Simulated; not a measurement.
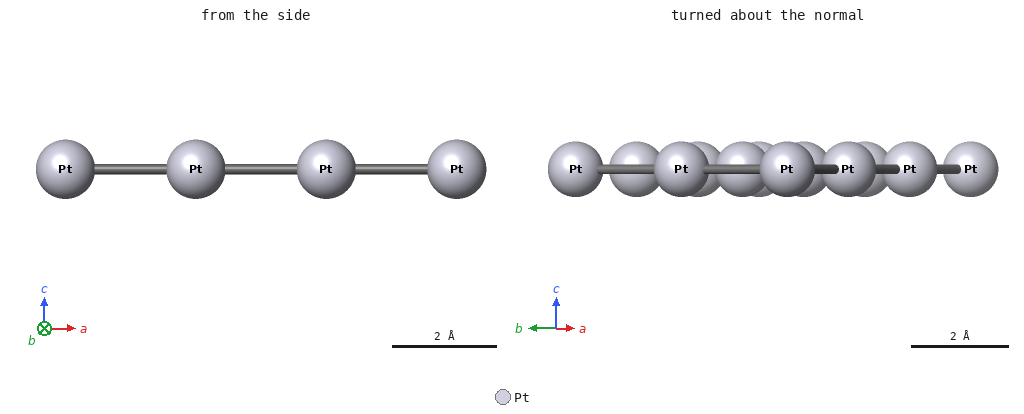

A ball-and-stick picture of a periodic sheet, seen from the side and turned about the normal. The surface normal points up in side views; the vacuum is left out. 3×3 cells are drawn in the plane, with atoms at the edges repeated.

The cell holds 1 Pt.

### What is its extent along the surface normal?

About 0.0 Å from the lowest to the highest atom.

### How do the atoms link up?

About every Pt there are four Pt in a square planar arrangement at about 2.5 Å. The contacts within bonding distance build Pt layers parallel to the surface.

Provenance: a structure type filled with this element by a generator (whether the element takes this form wasn't checked). A relaxation with the program, DFT PBE, scalar-relativistic, plane waves, PAW gave the geometry drawn.

Timing: the PBE cell relaxation behind this took 2.3 min of wall time on one thread of Arm Neoverse V1, with a peak memory of 0.57 GiB. The host was shared, so the time is rough. The program was a development build.
